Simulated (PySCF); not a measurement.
## Two runs on BSiN₂H₇

System: BSiN₂H₇, SMILES BN[SiH2]N.
Method of run A: GIAO PBE0/STO-3G NMR shielding, non-relativistic, gas phase (PySCF 2.14.0).

The geometry comes from this level: PBE0-D3(BJ)/def2-SVP. Text and figures count atoms from 1; the logs count them from 0 in places.

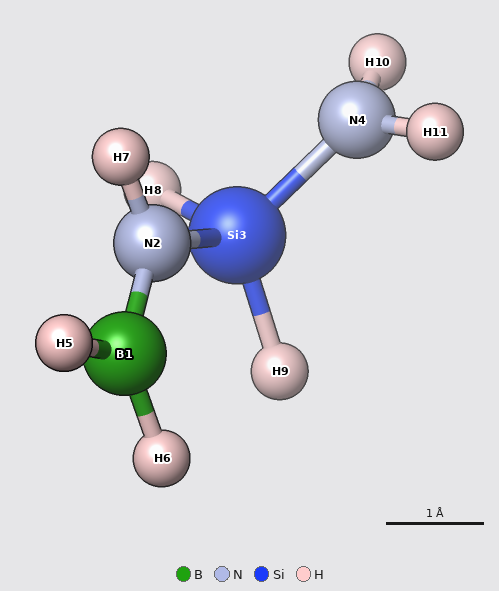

Fig. 1: The structure as given in the input (ball-and-stick view, seen at a tilt; atoms are numbered from 1 in the order of the input).

**The input, run A**
```
{"job": {"kind": "nmr", "xc": "PBE0", "basis": "STO-3G", "pop": true}, "charge": 0, "multiplicity": 1}
B      2.043274     0.141229    -0.485978
N      0.876316     0.234783     0.283384
Si    -0.647944    -0.607242     0.028421
N     -1.938371     0.533155     0.047023
H      3.020739     0.785849    -0.175205
H      2.057001    -0.582839    -1.456557
H      0.899088     0.866168     1.080684
H     -0.954927    -1.544618     1.150404
H     -0.442256    -1.371567    -1.236211
H     -2.824057     0.295326     0.476068
H     -2.052254     1.222810    -0.686576
```

The first line tells a small driver script what to run in PySCF; the rest is the geometry in Å.

Launched with:
```bash
OMP_NUM_THREADS=1 python <driver script> task.json out
```

Hardware: 1 CPU thread, shared host.

**Output (run A)**
```
coarse grid: 9176 points
cycle   1  E = -422.6486789374  dE =  1.049e-01  |g| = 5.403e-01  |ddm| = 3.854e+00
cycle   2  E = -422.6315612458  dE =  1.712e-02  |g| = 6.135e-01  |ddm| = 1.428e+00
cycle   3  E = -422.7382475069  dE = -1.067e-01  |g| = 9.314e-02  |ddm| = 8.003e-01
cycle   4  E = -422.7409583405  dE = -2.711e-03  |g| = 1.912e-02  |ddm| = 1.426e-01
cycle   5  E = -422.7410664025  dE = -1.081e-04  |g| = 3.426e-03  |ddm| = 3.017e-02
cycle   6  E = -422.7410709025  dE = -4.500e-06  |g| = 3.596e-04  |ddm| = 6.156e-03
final grid: 82728 points
cycle   7  E = -422.7240915969  dE = -7.519e-06  |g| = 3.486e-03  |ddm| = 1.267e-02
cycle   8  E = -422.7240925124  dE = -9.155e-07  |g| = 3.147e-03  |ddm| = 8.869e-03
cycle   9  E = -422.7240954301  dE = -2.918e-06  |g| = 5.016e-04  |ddm| = 4.367e-03
cycle  10  E = -422.7240955112  dE = -8.114e-08  |g| = 8.878e-05  |ddm| = 7.146e-04
cycle  11  E = -422.7240955135  dE = -2.269e-09  |g| = 1.562e-05  |ddm| = 1.314e-04
cycle  12  E = -422.7240955136  dE = -8.140e-11  |g| = 2.216e-06  |ddm| = 2.415e-05
converged SCF energy = -422.7240955136

GIAO shielding tensors (ppm)
atom      isotropic    diamagn.    paramagn.     s11        s22        s33       span
  0 B       84.569     198.515    -113.947     49.015     63.029    141.662     92.647
  1 N      247.020     312.326     -65.306    157.174    264.080    319.805    162.631
  2 Si     541.981     867.226    -325.244    495.599    540.797    589.548     93.949
  3 N      332.851     312.409      20.442    296.082    306.168    396.304    100.222
  4 H       28.023      30.753      -2.730     25.951     28.056     30.060      4.109
  5 H       28.238      32.261      -4.022     25.505     27.899     31.312      5.807
  6 H       28.916      30.974      -2.057     22.982     28.499     35.268     12.286
  7 H       29.827      31.292      -1.465     25.843     27.410     36.229     10.386
  8 H       29.592      32.093      -2.501     25.338     27.832     35.607     10.269
  9 H       33.837      30.309       3.528     24.356     29.900     47.254     22.898
 10 H       34.013      30.776       3.236     24.478     30.856     46.703     22.225
```

The input of run B differs as follows (lines with − go, lines with + come):
```diff
-"basis": "STO-3G"
+"basis": "6-31G"
```

Predict how the results change.

The total energy of run B is 3144.6 kcal/mol lower, which measures the change of settings and not a stability. The HOMO goes from −4.12 to −7.28 eV. The LUMO goes from 4.22 to 0.54 eV. The dipole moment goes from 2.87 to 2.65 D. Of all shieldings, the largest change is that of N2, by −104.1 ppm. The SCF takes 13 iterations against 12. The basis functions go from 31 to 54.

**Output (run B)**
```
coarse grid: 9176 points
cycle   1  E = -427.7198051262  dE =  1.891e-01  |g| = 4.894e-01  |ddm| = 2.866e+00
cycle   2  E = -427.6799333615  dE =  3.987e-02  |g| = 6.490e-01  |ddm| = 9.442e-01
cycle   3  E = -427.7748104088  dE = -9.488e-02  |g| = 5.526e-02  |ddm| = 5.770e-01
cycle   4  E = -427.7756763566  dE = -8.659e-04  |g| = 1.867e-02  |ddm| = 8.058e-02
cycle   5  E = -427.7757582223  dE = -8.187e-05  |g| = 7.883e-03  |ddm| = 2.088e-02
cycle   6  E = -427.7757723802  dE = -1.416e-05  |g| = 9.828e-04  |ddm| = 7.439e-03
cycle   7  E = -427.7757726821  dE = -3.018e-07  |g| = 9.515e-05  |ddm| = 1.508e-03
final grid: 82728 points
cycle   8  E = -427.7353369683  dE = -6.200e-06  |g| = 7.375e-03  |ddm| = 1.323e-02
cycle   9  E = -427.7353244647  dE =  1.250e-05  |g| = 1.061e-02  |ddm| = 1.458e-02
cycle  10  E = -427.7353494962  dE = -2.503e-05  |g| = 6.880e-04  |ddm| = 8.423e-03
cycle  11  E = -427.7353496318  dE = -1.355e-07  |g| = 1.700e-04  |ddm| = 7.126e-04
cycle  12  E = -427.7353496377  dE = -5.926e-09  |g| = 6.359e-05  |ddm| = 2.004e-04
cycle  13  E = -427.7353496387  dE = -9.962e-10  |g| = 6.893e-06  |ddm| = 6.479e-05
converged SCF energy = -427.7353496387

GIAO shielding tensors (ppm)
atom      isotropic    diamagn.    paramagn.     s11        s22        s33       span
  0 B       76.478     194.506    -118.028     45.662     50.202    133.571     87.909
  1 N      142.939     327.415    -184.475     34.584    154.988    239.246    204.662
  2 Si     444.587     879.857    -435.270    407.195    448.571    477.994     70.800
  3 N      257.173     323.253     -66.081    226.325    265.269    279.924     53.599
  4 H       26.574      29.333      -2.759     24.751     27.000     27.972      3.221
  5 H       26.691      30.305      -3.614     24.150     26.754     29.169      5.018
  6 H       28.315      31.592      -3.277     23.678     27.502     33.765     10.087
  7 H       27.464      29.564      -2.101     23.550     25.545     33.296      9.746
  8 H       27.389      29.955      -2.567     23.215     26.056     32.896      9.681
  9 H       32.667      30.335       2.332     25.072     27.681     45.248     20.177
 10 H       32.853      30.660       2.193     24.967     28.983     44.611     19.644
```

**The two runs side by side**

| quantity | run A | run B |
| --- | --- | --- |
| outcome | converged | converged |
| total energy (hartree) | −422.724096 | −427.735350 |
| HOMO (eV) | −4.12 | −7.28 |
| LUMO (eV) | 4.22 | 0.54 |
| dipole moment (D) | 2.87 | 2.65 |
| shielding of B1 (ppm) | 84.6 | 76.5 |
| shielding of N2 (ppm) | 247.0 | 142.9 |
| shielding of Si3 (ppm) | 542.0 | 444.6 |
| shielding of N4 (ppm) | 332.9 | 257.2 |
| shielding of H6 (ppm) | 28.2 | 26.7 |
| shielding of H8 (ppm) | 29.8 | 27.5 |
| shielding of H9 (ppm) | 29.6 | 27.4 |
| SCF iterations | 12 | 13 |
| basis functions | 31 | 54 |
| wall time (shared host) | 2.1 s | 3.9 s |

Hardware for the timed runs behind this: one thread of Arm Neoverse V1. The machines were shared with other jobs.
